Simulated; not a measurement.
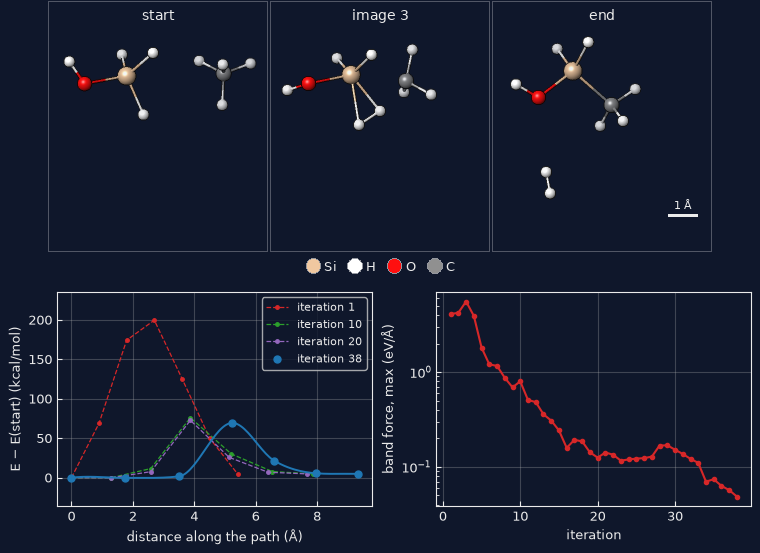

NEB run on CH8OSi, made up of SiH$_{4}$O and CH4. Images are numbered from 0 (start) to 6 (end). The plot follows the band through its iterations. A ball-and-stick model, seen at a tilt.

Theory: RKS PBE0-D4/def2-SVP.

The input:
```yaml
crystal:
  periodic: [false, false, false]
  atoms:
    - {symbol: Si, position_ang: [-0.020831, 1.074755, 1.030870]}
    - {symbol: H, position_ang: [0.403615, -0.229919, 1.586048]}
    - {symbol: H, position_ang: [0.904841, 1.490699, -0.058791]}
    - {symbol: H, position_ang: [-1.388172, 0.961668, 0.452099]}
    - {symbol: O, position_ang: [0.015758, 2.134590, 2.292839]}
    - {symbol: H, position_ang: [0.294718, -2.374369, -0.664061]}
    - {symbol: C, position_ang: [0.063235, -1.694713, -1.483632]}
    - {symbol: H, position_ang: [-0.230525, 3.043761, 2.120160]}
    - {symbol: H, position_ang: [0.847447, -0.941936, -1.565005]}
    - {symbol: H, position_ang: [-0.894322, -1.209104, -1.294487]}
    - {symbol: H, position_ang: [0.004337, -2.255332, -2.416142]}
basis:
  gaussian: {orbitals: def2-SVP}
hamiltonian: {xc: pbe0, dispersion: d4}
neb:
  images: 5
  climbing: true
  max_iterations: 40
  initial_path: idpp
  final_atoms:
    - {symbol: Si, position_ang: [-0.471127, 1.010288, -0.343325]}
    - {symbol: H, position_ang: [1.045622, -1.435613, 1.972060]}
    - {symbol: H, position_ang: [0.243929, 2.153151, -0.982026]}
    - {symbol: H, position_ang: [-1.930466, 1.315223, -0.395538]}
    - {symbol: O, position_ang: [0.023686, 0.822571, 1.223261]}
    - {symbol: H, position_ang: [1.330092, -2.110617, 2.122802]}
    - {symbol: C, position_ang: [-0.093688, -0.581023, -1.217574]}
    - {symbol: H, position_ang: [-0.100350, 1.559412, 1.822023]}
    - {symbol: H, position_ang: [0.976621, -0.796455, -1.184729]}
    - {symbol: H, position_ang: [-0.399472, -0.522755, -2.265363]}
    - {symbol: H, position_ang: [-0.624748, -1.414081, -0.751690]}
```

Command:
```bash
dft run in.yaml --threads 4 --pin off --events-out ev --progress --plain --max-ram 9574MiB
```

> Did the band converge, and can the barrier be trusted?

The run is converged, with reservations. The band converged in 38 iterations. The largest component of the band force went from 4.1 to 0.049 eV/Å. The climbing image converged on the top of the path. The largest force component is 0.46 eV/Å at the start and 0.51 eV/Å at the end; unless such forces sit on atoms held in place, that end is no minimum, and the barrier measured from it can be far off. The first iteration put the highest image at 199.7 kcal/mol. The highest point, image 3, lies 69.4 kcal/mol above the start and 64.6 kcal/mol above the end; the end is at +4.8 kcal/mol relative to the start. Image 1 lies below both ends, at −0.2 kcal/mol, so an end isn't at the bottom of its valley.

Limits of the set-up: the start holds two separate molecules, 2.8 Å apart at their closest, whose relative position is a soft coordinate.

Cost: 2.3 min on 4 threads of Arm Neoverse V2, on a shared host.
